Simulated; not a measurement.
## Stack of 1T-HgBr2 under 1T-TiS2, shifted by two thirds of the diagonal in a perpendicular field

What dipole does a perpendicular field induce in the stack of 1T-HgBr2 under 1T-TiS2, shifted by two thirds of the diagonal, and does the gap follow? A positive field points along +c.

Main program and level: unnamed code; plane-wave DFT, LDA, built-in PAW, in the first sound run; inputs show where later runs differ.

**1. The starting structure**

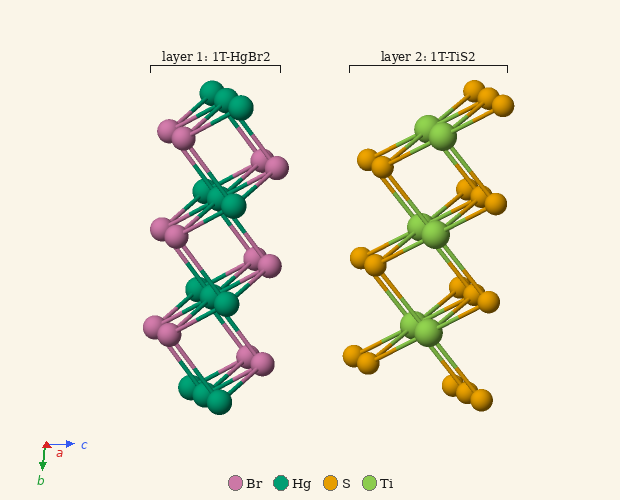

The cell as given, from the side, with the c axis across the page (bromine pink, mercury teal, sulfur orange, titanium green). 2×3×1 cells are drawn. Bonds to atoms that aren't drawn are left out. Some periodic images of atoms are drawn too.

The cell holds 6 atoms: 2 Br, 1 Hg, 2 S and 1 Ti. Cell: a = 3.427 Å, b = 3.427 Å, c = 49.358 Å, α = 90.0°, β = 90.0°, γ = 120.0°. Regions: layer 1: 1T-HgBr2, 3 atoms (2 Br and 1 Hg); layer 2: 1T-TiS2, 3 atoms (2 S and 1 Ti). Vacuum lies along c.

**2. Relaxing the slab**

The starting cell is a guess, so the in-plane lattice and the atoms are relaxed first, with the slab cut off from its images along the normal.

Input file input.yaml:

```yaml
crystal:
  lattice:
    - [3.426932, 0.0, 0.0]
    - [-1.713466, 2.967810169, 0.0]
    - [0.0, 0.0, 49.3582172828]
  atoms:
    - { symbol: Br, position: [0.6666666667, 0.3333333333, 0.4072270253] }
    - { symbol: Hg, position: [0.0, 0.0, 0.4370532078] }
    - { symbol: Br, position: [0.3333333333, 0.6666666667, 0.4668793903] }
    - { symbol: S, position: [0.3333333333, 0.6666666667, 0.5296855484] }
    - { symbol: Ti, position: [0.6666666667, 0.3333333333, 0.5612292616] }
    - { symbol: S, position: [0.0, 0.0, 0.5927729747] }
  periodic: [true, true, false]
kpoints:
  mp_grid: { grid: [12, 12, 1] }
hamiltonian:
  xc: lda
scf:
  occupations: { method: fermi_dirac, width: 0.05 }
  convergence: { dr2_threshold: 1.0e-09 }
relax:
  f_tol: 0.004
  max_steps: 90
  cell: {}
output:
  write_potential: true
  write_density: true
  volumetric_format: npy
```

Run with:

```sh
$ dft run input.yaml --threads 4 --pin off --max-ram 6144MiB --backend cpu --events-out ev --progress --plain --runs-dir out
```

Numbers of over 12 decimals in the logs are rounded to 6 here.

The log of the run:

```text
Warning: relax.cell: scf.convergence.dr2_threshold = 1e-9 eV is looser than the 1.63471128687e-10 eV advised for a relaxation that steers and ends on the stress (1e-10 eV for each atom of the cell: 6, times the square of relax.cell.stress_2d_tol = 0.05 N/m over 19.2 Å (the atoms' height at the walk's start and 5 Å past either face), 2.610e-2 GPa, over a crystal's default 0.05). What an SCF threshold leaves in a stress goes as its square root, and in the free energy as the threshold itself, and one threshold admits the most on a small cell: [figures from the program's tests cut] Set scf.convergence.dr2_threshold to 1.63471128687e-10 eV or tighter. [rest of the remark cut]
Engine: dft, aarch64-unknown-linux-gnu
Pseudopotentials: kind: paw
Pseudopotential: Br, paw, valence charge 7, recommended cutoff 420 eV (normal), Br.paw
Pseudopotential: Hg, paw, valence charge 20, recommended cutoff 420 eV (normal), Hg.paw
Pseudopotential: S, paw, valence charge 6, recommended cutoff 420 eV (normal), S.paw
Pseudopotential: Ti, paw, valence charge 12, recommended cutoff 420 eV (normal), Ti.paw
Functional definition: SPW92
  exchange = slater_x
  correlation = pw_c
Crystal: 6 atoms, lattice volume = 501.997 Å³
Basis set: ecut = 420 eV, 9777 PW (Γ)
Bands: 35, of which v1, the nominal top of the filled ones, is band 29 counted from 1 (28 counted from 0)
Symmetry: 6 space group operations
Space group: P3m1 (ITA 156), of the structure as read, at distance tolerance 7.9e-5 Å
k-points: 19 of 144 (time reversal used)
Non-local potential: Br, projectors of the file, l = 0: 2, l = 1: 2, l = 2: 2
Non-local potential: Hg, projectors of the file, l = 0: 3, l = 1: 2, l = 2: 2, l = 3: 1
Non-local potential: S, projectors of the file, l = 0: 2, l = 1: 2, l = 2: 2
Non-local potential: Ti, projectors of the file, l = 0: 3, l = 1: 2, l = 2: 3, l = 3: 1
PAW form: soft (Blöchl's): semilocal exchange-correlation on the pseudo side does not see the compensation charge
PAW frozen core: Br, regenerated for the run's functional, and the local potential with it (the file was generated under x = pbe(κ = 0.804, μ = 0.219515), c = pbe(β = 0.066725))
PAW frozen core: Hg, regenerated for the run's functional, and the local potential with it (the file was generated under x = pbe(κ = 0.804, μ = 0.219515), c = pbe(β = 0.066725))
PAW frozen core: S, regenerated for the run's functional, and the local potential with it (the file was generated under x = pbe(κ = 0.804, μ = 0.219515), c = pbe(β = 0.066725))
PAW frozen core: Ti, regenerated for the run's functional, and the local potential with it (the file was generated under x = pbe(κ = 0.804, μ = 0.219515), c = pbe(β = 0.066725))
PAW one-centre angular grid: Br, 110 points (default); XC on 64 Gauss nodes
PAW one-centre angular grid: Hg, 590 points (default); XC on 64 Gauss nodes
PAW one-centre angular grid: S, 110 points (default); XC on 64 Gauss nodes
PAW one-centre angular grid: Ti, 590 points (default); XC on 64 Gauss nodes
Initial density: superposition of atomic densities (neutral atoms: chi_scale 0, normalization atom), corrected by the library's trained network
Initial wavefunctions: pseudopotential atomic-orbital guess
Functional: x = slater, c = lda
SCF iter   1: F=—  HF=-23101.702808 eV  |F-HF|=—  |Δ(HF+E_count)|=         —  Δρ=4.08e-3  dr2=1.70e-1  ethr=1.77e-3  ⟨swp⟩=20.9  Hψ=5790  notcnv=0
preconditioner: auto → LDOS  [metal: Δε(μ)=0.040 eV  Ē_g=8.460 eV  σ=0.050 eV  W_gap=0.19  n_scr=28 (ndim 8)  ℏωp=10.7 eV  f_vac=0.739  D(μ)=0.99/eV (n_scr^D=8)  β→1.0]
SCF iter   2: F=—  HF=-23101.725685 eV  |F-HF|=—  |Δ(HF+E_count)|=   2.29e-2  Δρ=4.72e-3  dr2=3.14e-1  ethr=2.93e-4  ⟨swp⟩=4.8  Hψ=1889  notcnv=0  defer=10
SCF iter   3: F=—  HF=-23101.683663 eV  |F-HF|=—  |Δ(HF+E_count)|=   4.20e-2  Δρ=8.12e-4  dr2=1.60e-2  ethr=2.93e-4  ⟨swp⟩=3.2  Hψ=1088  notcnv=0  defer=10
SCF iter   4: F=—  HF=-23101.682728 eV  |F-HF|=—  |Δ(HF+E_count)|=   9.35e-4  Δρ=4.28e-4  dr2=5.42e-3  ethr=2.75e-5  ⟨swp⟩=3.3  Hψ=1650  notcnv=0  defer=9
SCF iter   5: F=—  HF=-23101.682209 eV  |F-HF|=—  |Δ(HF+E_count)|=   5.19e-4  Δρ=2.09e-4  dr2=1.05e-3  ethr=9.34e-6  ⟨swp⟩=2.5  Hψ=1013  notcnv=0  defer=10
SCF iter   6: F=—  HF=-23101.682129 eV  |F-HF|=—  |Δ(HF+E_count)|=   7.92e-5  Δρ=6.46e-5  dr2=4.93e-5  ethr=1.81e-6  ⟨swp⟩=2.8  Hψ=1101  notcnv=0  defer=10
SCF iter   7: F=—  HF=-23101.682140 eV  |F-HF|=—  |Δ(HF+E_count)|=   1.06e-5  Δρ=1.80e-5  dr2=4.06e-6  ethr=8.51e-8  ⟨swp⟩=3.3  Hψ=1553  notcnv=0  defer=10
SCF iter   8: F=—  HF=-23101.682018 eV  |F-HF|=—  |Δ(HF+E_count)|=   1.22e-4  Δρ=6.04e-6  dr2=3.14e-7  ethr=7.01e-9  ⟨swp⟩=2.8  Hψ=1368  notcnv=0  defer=10
SCF iter   9: F=—  HF=-23101.682018 eV  |F-HF|=—  |Δ(HF+E_count)|=   1.79e-8  Δρ=2.73e-6  dr2=1.01e-7  ethr=5.41e-10  ⟨swp⟩=3.3  Hψ=1520  notcnv=0  defer=10
SCF iter  10: F=—  HF=-23101.682018 eV  |F-HF|=—  |Δ(HF+E_count)|=   1.07e-8  Δρ=6.78e-7  dr2=3.06e-9  ethr=1.74e-10  ⟨swp⟩=2.4  Hψ=1044  notcnv=0  defer=10
SCF iter  11: F=-23101.682018 eV  HF=-23101.682018 eV  |F-HF|=3.53e-10  |Δ(HF+E_count)|=   1.50e-9  Δρ=2.92e-7  dr2=4.92e-10  ethr=1.72e-12  ⟨swp⟩=13.6  Hψ=6320  notcnv=0
SCF 1 converged in 11 iterations: F = -23101.682018 eV  dr2 = 4.92e-10
  greatest PAW one-centre occupation: 1.000 electrons in one spin orbital (limit 2), on the Hg atom at site 1 (counted from 0), in its partial waves of l = 0
relax step   1: F+E_penalty+E_count = -23101.68201824 eV  Δ(F+E_penalty+E_count) = +0.000e0 eV  max|allowed force component| = 4.803e0 eV/Å  Δτ_max = 0.0000 Å  P = +19.559 N/m  Ω = 501.997 Å³  fix = [c, alpha, beta]  reactions: c +0.000 N/m  (11 SCF iters, accepted)
Crystal: 6 atoms, lattice volume = 511.442 Å³
Basis set: ecut = 420 eV, 9963 PW (Γ)
Initial density: handed on by an earlier stage of this run
Initial wavefunctions: those handed on with the density
iter 1 solved again at ethr=1.55e-4 eV; its pass at ethr=3.10e-3 eV (dr2=8.97e-2 eV) is discarded
SCF iter   1: F=—  HF=-23103.385194 eV  |F-HF|=—  |Δ(HF+E_count)|=         —  Δρ=3.11e-3  dr2=9.16e-2  ethr=1.55e-4  ⟨swp⟩=2.9  Hψ=5617  notcnv=0
preconditioner: auto → LDOS  [insulator: Δε(μ)=0.371 eV  Ē_g=8.213 eV  σ=0.050 eV  W_gap=0.76  n_scr=28 (ndim 8)  ℏωp=10.6 eV  f_vac=0.737  D(μ)=0.47/eV (n_scr^D=6)  ε∞_Penn≈2.7  β→1.0]
SCF iter   2: F=—  HF=-23103.443476 eV  |F-HF|=—  |Δ(HF+E_count)|=   5.83e-2  Δρ=5.27e-3  dr2=6.27e-1  ethr=1.55e-4  ⟨swp⟩=4.2  Hψ=1406  notcnv=0  recentre
SCF iter   3: F=—  HF=-23103.368322 eV  |F-HF|=—  |Δ(HF+E_count)|=   7.52e-2  Δρ=1.57e-3  dr2=3.26e-2  ethr=1.55e-4  ⟨swp⟩=4.4  Hψ=1762  notcnv=0  defer=10
[...]
relax step   4: F+E_penalty+E_count = -23103.97774175 eV  Δ(F+E_penalty+E_count) = -9.259e-2 eV  max|allowed force component| = 7.618e-2 eV/Å  Δτ_max = 0.1273 Å  P = -0.470 N/m  Ω = 545.714 Å³  energy of the carried Pulay correction = -2.452e-3 eV  fix = [c, alpha, beta]  reactions: c -0.000 N/m  (12 SCF iters, accepted)
[...]
relax step   5: F+E_penalty+E_count = -23103.97997428 eV  Δ(F+E_penalty+E_count) = -2.233e-3 eV  max|allowed force component| = 2.182e-2 eV/Å  Δτ_max = 0.0242 Å  P = -0.096 N/m  Ω = 542.692 Å³  energy of the carried Pulay correction = -2.289e-3 eV  fix = [c, alpha, beta]  reactions: c -0.000 N/m  (10 SCF iters, accepted)
[...]
relax step   6: F+E_penalty+E_count = -23103.98011576 eV  Δ(F+E_penalty+E_count) = -1.415e-4 eV  max|allowed force component| = 6.654e-3 eV/Å  Δτ_max = 0.0074 Å  P = +0.002 N/m  Ω = 541.990 Å³  energy of the carried Pulay correction = -2.251e-3 eV  fix = [c, alpha, beta]  reactions: c +0.000 N/m  (10 SCF iters, accepted)
[...]
relax step   7: F+E_penalty+E_count = -23103.98011345 eV  Δ(F+E_penalty+E_count) = +2.309e-6 eV  max|allowed force component| = 1.099e-2 eV/Å  Δτ_max = 0.0028 Å  P = -0.034 N/m  Ω = 541.917 Å³  energy of the carried Pulay correction = -2.247e-3 eV  fix = [c, alpha, beta]  (8 SCF iters, rejected (line search))
[...]
relax step   8: F+E_penalty+E_count = -23103.98012515 eV  Δ(F+E_penalty+E_count) = -9.391e-6 eV  max|allowed force component| = 1.327e-3 eV/Å  Δτ_max = 0.0014 Å  P = -0.000 N/m  Ω = 541.901 Å³  energy of the carried Pulay correction = -2.246e-3 eV  fix = [c, alpha, beta]  reactions: c -0.000 N/m  (8 SCF iters, accepted)
Initial wavefunctions: pseudopotential atomic-orbital guess (no wavefunctions were taken with the density)
iter 1 solved again at ethr=1.72e-7 eV; its pass at ethr=3.10e-3 eV (dr2=9.96e-5 eV) is discarded
SCF iter   1: F=—  HF=-23103.980928 eV  |F-HF|=—  |Δ(HF+E_count)|=         —  Δρ=1.23e-4  dr2=3.68e-6  ethr=1.72e-7  ⟨swp⟩=6.1  Hψ=8483  notcnv=0
preconditioner: auto → Resta (q_TF=auto, 1.880 Å⁻¹)  ε∞=2.8  [insulator: Δε(μ)=0.479 eV  Ē_g=7.656 eV  σ=0.050 eV  W_gap=0.98  n_scr=28 (ndim 8)  ℏωp=10.3 eV  f_vac=0.731  D(μ)=0.02/eV (n_scr^D=0)  ε∞_Penn≈2.8  vacuum switching on, ρ_ref=4.3e-3 e/Å³]
SCF iter   2: F=—  HF=-23103.981901 eV  |F-HF|=—  |Δ(HF+E_count)|=   9.73e-4  Δρ=6.46e-5  dr2=4.09e-6  ethr=6.34e-9  ⟨swp⟩=3.1  Hψ=1499  notcnv=0
SCF iter   3: F=—  HF=-23103.982339 eV  |F-HF|=—  |Δ(HF+E_count)|=   4.38e-4  Δρ=3.58e-5  dr2=8.15e-6  ethr=6.34e-9  ⟨swp⟩=2.4  Hψ=1134  notcnv=0
SCF iter   4: F=—  HF=-23103.982496 eV  |F-HF|=—  |Δ(HF+E_count)|=   1.57e-4  Δρ=3.90e-6  dr2=4.58e-8  ethr=6.34e-9  ⟨swp⟩=2.5  Hψ=940  notcnv=0
SCF iter   5: F=—  HF=-23103.982509 eV  |F-HF|=—  |Δ(HF+E_count)|=   1.31e-5  Δρ=1.55e-6  dr2=7.34e-8  ethr=7.89e-11  ⟨swp⟩=3.2  Hψ=1511  notcnv=0
SCF iter   6: F=—  HF=-23103.982510 eV  |F-HF|=—  |Δ(HF+E_count)|=   6.99e-7  Δρ=6.16e-7  dr2=1.55e-9  ethr=7.89e-11  ⟨swp⟩=2.5  Hψ=840  notcnv=0
SCF iter   7: F=—  HF=-23103.982510 eV  |F-HF|=—  |Δ(HF+E_count)|=   6.27e-9  Δρ=2.69e-7  dr2=1.24e-9  ethr=1.72e-12  ⟨swp⟩=15.8  Hψ=6147  notcnv=0
SCF iter   8: F=-23103.982510 eV  HF=-23103.982510 eV  |F-HF|=5.64e-10  |Δ(HF+E_count)|=   1.85e-8  Δρ=1.61e-7  dr2=2.34e-10  ethr=1.72e-12  ⟨swp⟩=9.9  Hψ=4382  notcnv=0
SCF 9 converged in 8 iterations: F = -23103.982510 eV  dr2 = 2.34e-10
relax step   9: F+E_penalty+E_count = -23103.98250954 eV  Δ(F+E_penalty+E_count) = -2.384e-3 eV  max|allowed force component| = 1.417e-3 eV/Å  Δτ_max = 0.0000 Å  P = +0.020 N/m  Ω = 541.901 Å³  fix = [c, alpha, beta]  reactions: c +0.000 N/m  stress off target by 1.98e-2 N/m on what of the cell is left free  SCF on the basis re-selected at this cell (its energy is not comparable with the rows above)  (8 SCF iters)
basis re-selected at this cell: Δ(F+E_penalty+E_count) = -2.384e-3 eV, ΔP = +0.020 N/m vs the last step (what re-selecting the basis moved, of the pressure what is left beyond the Pulay correction that the steps carried, after the strain that the cell walked since its last selection, with what the two solves' SCF thresholds leave and, on support functions, any second-order correction that the steps lacked; it is no m [...]
WARN: The output density's exchange-correlation potential varies sharply where the density is thin. Do not read a vacuum level from v_tot or v_xc, or from such a field of the output density. On a cell that repeats whose density bears no net charge and no dipole along the vacuum's axis use v_es (v_loc + v_h of the components); under efield.dipole_correction with no amplitude use v_es + v_field, which holds any externa [...]
SCF converged after 8 iterations
Free energy (F): -23103.982510 eV
Harris-Foulkes:  -23103.982510 eV  (|F-HF|=5.64e-10)
Internal energy: -23103.982213 eV  (E = F + TS)
E sigma→0 (E₀):  -23103.982361 eV
Entropy (-TS):   -0.000297 eV (-0.050 meV/atom)
Fermi energy:    -6.022776 eV
--- Per-component energies (eV) ---
  E_band       = -1512.736572
  E_kinetic    = 1357.563933
  E_local      = -240283.602040  (includes V_loc(G=0)·N_el)
  E_nonlocal   = 295.070566
  E_hartree    = 119268.882195
  E_xc         = -1029.858640
  E_vxc        = -767.939103  (∫ρ·V_xc dr)
  E_paw        = -16112.218667  (= ΣΔE_a)
  E_vpaw       = -651.598043  (= ΣTr[D̂ρ^β])
  E_aug_tail   = 0.000933  (compensation charges beyond the density's cutoff)
  E_ewald      = 113398.558048
  E_core_change = 1.621461  (= ΣΔE_core)
  E_smearing   = -0.000297  (= −TS)
  E_closure    = -0.000000  (closes the sum)
  Σ components = -23103.982510   (vs F -23103.982510, Δ=0.00e0)
--- Forces (eV/Å), atoms counted from 1 ---
  atom   1  Br    -0.00000000    -0.00000000    -0.00040321
  atom   2  Hg     0.00000000     0.00000000    -0.00022517
  atom   3  Br     0.00000000     0.00000000    -0.00035742
  atom   4  S      0.00000000     0.00000000    -0.00118315
  atom   5  Ti     0.00000000     0.00000000    -0.00049257
  atom   6  S      0.00000000    -0.00000000     0.00116760
  max |Σ_I F_I| component: 1.49e-3 eV/Å
--- 2D stress c σ (N/m, compression-positive) ---
        0.019753      -0.000000       0.000000
        0.000000       0.019753      -0.000000
        0.000000      -0.000000       0.000000
  P = ½ c Tr σ = 0.0198 N/m
--- Band table (eV; the first three rows and the last of 19) ---
  k-point 0: bands = [... 25 lower, -6.3595, -6.3595, -6.2441, -6.2441, -5.7645, -5.7645, -4.8528, -4.3180, ... 2 higher]
  k-point 1: bands = [... 25 lower, -6.8073, -6.6646, -6.6218, -6.3941, -5.5705, -5.4232, -4.7169, -4.1012, ... 2 higher]
  k-point 2: bands = [... 25 lower, -7.2828, -7.0808, -6.5374, -6.5276, -5.5276, -5.0227, -4.5188, -3.7822, ... 2 higher]
  k-point 18: bands = [... 25 lower, -8.3571, -8.1257, -7.5698, -7.3514, -5.3826, -4.6018, -4.5919, -4.2884, ... 2 higher]
  the weakly bound empty levels are not read free of the cell's end (no_gap_told)
--- Relaxed structure (8 steps of the walk, 7 accepted, 1 SCFs on fresh bases) ---
  F+E_penalty+E_count = -23103.98250954 eV   max|allowed force component| = 1.417e-3 eV/Å   (the final SCF, on the basis selected at the relaxed cell)
  cell:  # Å, volume = 541.9015 Å³
    - [3.560534, 0.0, 0]
    - [-1.780267, 3.083513, 0]
    - [0, 0, 49.3582172828]
  atoms:
    - { symbol: Br, position: [0.666667, 0.333333, 0.397140] }
    - { symbol: Hg, position: [-1.0312419381581998e-18, -2.062483876316399e-18, 0.433702] }
    - { symbol: Br, position: [0.333333, 0.666667, 0.470440] }
    - { symbol: S, position: [0.333333, 0.666667, 0.538058] }
    - { symbol: Ti, position: [0.666667, 0.333333, 0.564547] }
    - { symbol: S, position: [-5.580490510658416e-19, -1.1160981021316836e-18, 0.590960] }
```

The job ended after 77 s (4 threads of Arm Neoverse V2, shared host; peak memory 0.99 GiB; 5.1 min of CPU time).

Relaxation path:

```
step  energy less that of the first step (eV)  largest force component (eV/Å)  volume (Å³)
   1                                   0.0000                          4.8034       502.00
   2                                  -1.6810                          1.8976       511.44
   3                                  -2.2031                          0.6956       524.56
   4                                  -2.2957                          0.0762       545.71
   5                                  -2.2980                          0.0218       542.69
   6                                  -2.2981                          0.0067       541.99
   7                                  -2.2981                          0.0110       541.92
   8                                  -2.2981                          0.0013       541.90
  9*                                  -2.3005                          0.0014       541.90
```

Relaxation steps marked * repeat the geometry before them on a plane-wave basis chosen anew for their cell, so energy and pressure can jump there. Relaxation step 7 was tried and not accepted.

The run keeps the 6 symmetry operations that it works with, so distortions that break them were not tested.

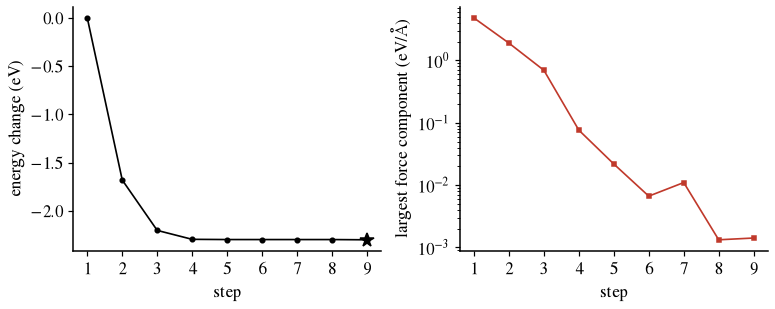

Energy and largest force along the relaxation. Stars mark steps on a basis chosen anew.

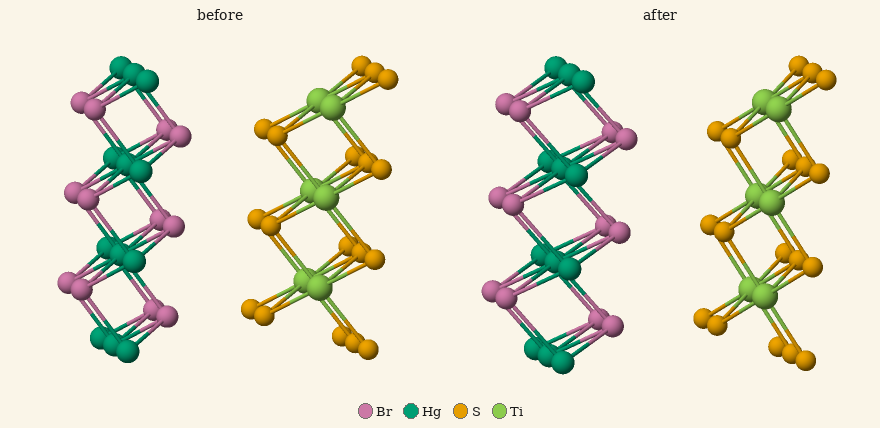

Before and after, at one scale. Bonds to atoms that aren't drawn are left out.

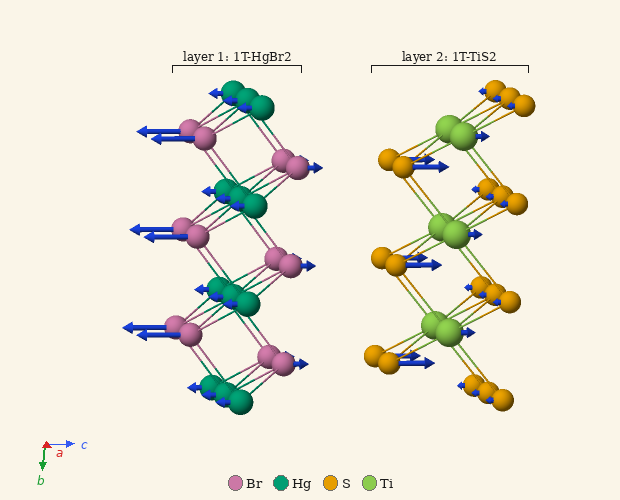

Displacements in the relaxation, exaggerated, measured against the changing cell; the longest in the cell stands for 0.50 Å. Bonds to atoms that aren't drawn are left out. 2×3×1 cells are drawn. Some periodic images of atoms are drawn too.

```
cell as run  before  after  change
      a (Å)   3.427  3.561  +3.9 %
      b (Å)   3.427  3.561  +3.9 %
```

The atoms that moved most (Å, along periodic axes as changes of fractional coordinates times the final cell, across vacuum about the mean position):

```
atom     dx     dy      dz  length
 Br1  0.000  0.000  -0.498   0.498
  S4  0.000  0.000   0.413   0.413
 Br3  0.000  0.000   0.176   0.176
 Hg2  0.000  0.000  -0.165   0.165
 Ti5  0.000  0.000   0.164   0.164
  S6  0.000  0.000  -0.090   0.090
```

Final coordinates:

```cif
data_structure
_symmetry_space_group_name_H-M 'P 1'
_symmetry_Int_Tables_number 1
_cell_length_a 3.5605
_cell_length_b 3.5605
_cell_length_c 49.3582
_cell_angle_alpha 90.000
_cell_angle_beta 90.000
_cell_angle_gamma 120.000
_cell_volume 541.90
loop_
_atom_site_label
_atom_site_type_symbol
_atom_site_fract_x
_atom_site_fract_y
_atom_site_fract_z
_atom_site_occupancy
Br1 Br 0.66667 0.33333 0.39714 1
Hg2 Hg 0.00000 0.00000 0.43370 1
Br3 Br 0.33333 0.66667 0.47044 1
S4 S 0.33333 0.66667 0.53806 1
Ti5 Ti 0.66667 0.33333 0.56455 1
S6 S 0.00000 0.00000 0.59096 1
```

This step gave:

- energy at zero smearing: -23103.9824 eV

The lattice constant a goes from 3.427 to 3.561 Å.

(Continued in part 2 of 4.)

[Logs are printed without paths, hosts, clocks, repeated set-up lines and the standing remarks that a program may print on its own settings, such as how far it seeks lower states.]

[Hosts, paths, dates, database ids (printed as entryN), source tags and the programs' standing remarks are cut or masked in the printed files.]

[Maps of the electrostatic potential energy from the program leave out the sawtooth potential of an applied field or a dipole correction, so their vacuum need not be flat; planar profiles and work functions include it.]
